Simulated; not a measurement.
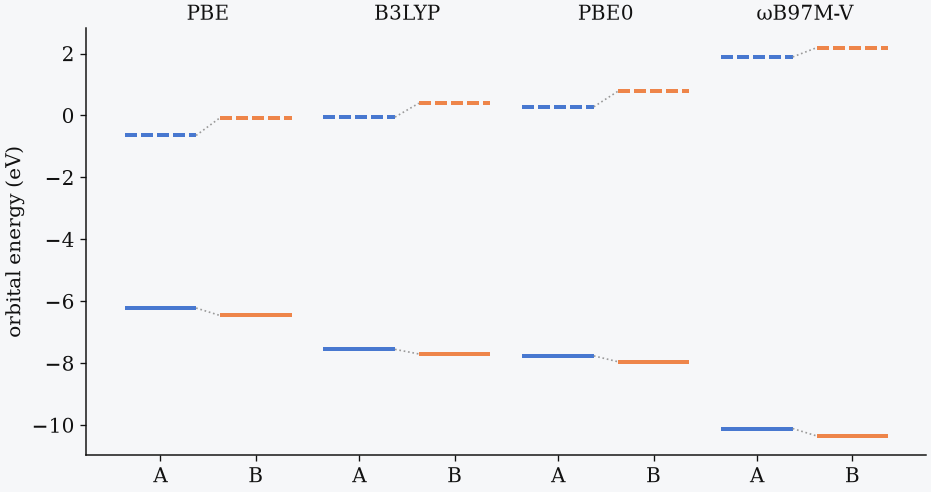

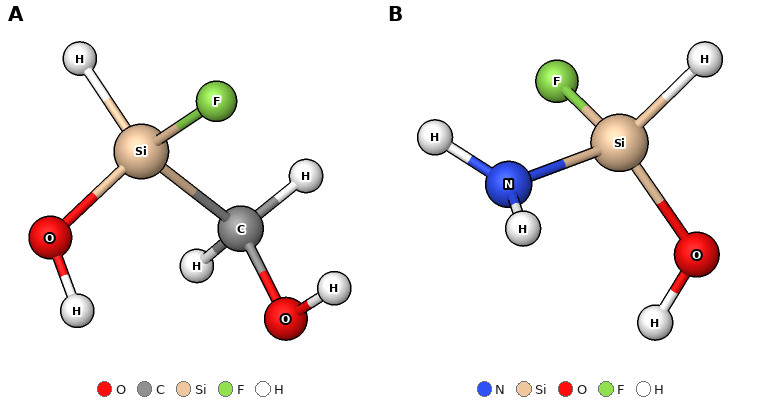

One change: A, CH₅FO₂Si (SMILES OC[Si@@H](O)F), becomes B, SiNH₄OF (SMILES N[Si@@H](O)F). CH₃O (bound through C) on Si is replaced by NH₂. HOMO (solid) and LUMO (dashed) computed in def2-TZVPP at PBE0-D4/def2-TZVP geometries, both minima by their frequencies, gas phase. Empty levels above zero depend strongly on the basis.

What does the change do to HOMO and LUMO?

Answer. PBE: the HOMO falls by 0.24 eV, the LUMO rises by 0.57 eV, and the separation goes from 5.57 to 6.38 eV. B3LYP: the HOMO falls by 0.15 eV, the LUMO rises by 0.45 eV, and the separation goes from 7.50 to 8.10 eV. PBE0: the HOMO falls by 0.19 eV, the LUMO rises by 0.50 eV, and the separation goes from 8.05 to 8.73 eV. ωB97M-V: the HOMO falls by 0.24 eV, the LUMO rises by 0.30 eV, and the separation goes from 12.00 to 12.54 eV.

Do the functionals agree on the effect?

Answer. They agree on the direction for both levels; the HOMO shift lies between −0.24 and −0.15 eV and the LUMO shift between 0.30 and 0.57 eV, while the separations themselves differ by up to 6.4 eV between functionals.

Caveats: one conformer of each flexible molecule.
